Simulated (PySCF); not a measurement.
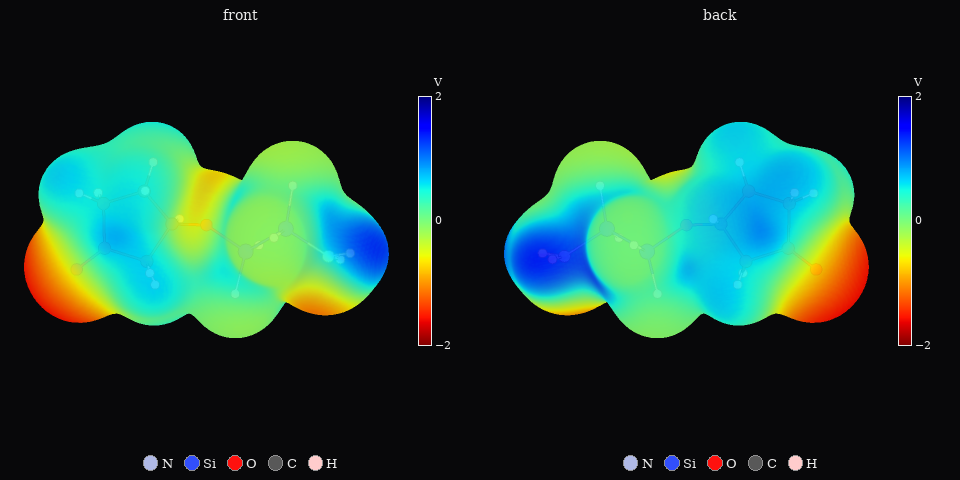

The picture shows: C5H13NO2Si2. The electrostatic potential painted on the density surface at 0.001 e/bohr³, seen from the front and from behind; red is negative and blue positive.

Geometry: GFN2-xTB.

Computed with PBE0/pcSseg-1, SCF density, gas phase, non-relativistic in PySCF 2.14.0.

Input file:

```
{"job": {"kind": "nmr", "xc": "PBE0", "basis": "pcSseg-1"}, "charge": 0, "multiplicity": 1}
N      4.690424     0.291538     0.327532
Si     3.163642     1.095512     0.377417
Si     1.680906    -0.548753    -0.183235
O      0.281021     0.276532    -0.090194
C     -0.997181    -0.176749    -0.399747
C     -2.016470     0.969991    -0.343353
C     -3.358423     0.273874    -0.149666
C     -3.044601    -1.006680     0.597860
O     -3.849352    -1.746786     1.093667
C     -1.544160    -1.193739     0.604614
H      5.512159     0.796670     0.616392
H      4.919717    -0.289930    -0.461759
H      3.104901     1.604353     1.754708
H      3.105680     2.304344    -0.476370
H      1.617150    -1.746568     0.674998
H      1.799897    -1.133255    -1.536870
H     -0.986335    -0.624231    -1.403667
H     -1.980973     1.590827    -1.236181
H     -1.774752     1.593856     0.518319
H     -3.799360    -0.008450    -1.108842
H     -4.094861     0.871165     0.386477
H     -1.260582    -2.223217     0.392054
H     -1.173200    -0.943317     1.601798
```

Launched as:

```sh
OMP_NUM_THREADS=1 python probes_run.py task.json out
```

Q: Which sites attract a positive test charge, and which a negative one?

A: A positive charge is drawn to the negative regions and a negative charge to the positive ones. The most negative region (about −1.6 V) lies over O9, the most positive (about +1.4 V) over H11 and H12. O9 is a likely acceptor of a hydrogen bond.

Timing: the PBE0/pcSseg-1 NMR shielding run behind this (23 atoms in its input) needed 85 s (wall time) on one thread of Arm Neoverse V1, with a peak memory of 1.1 GiB. The host was shared, so the time is rough.
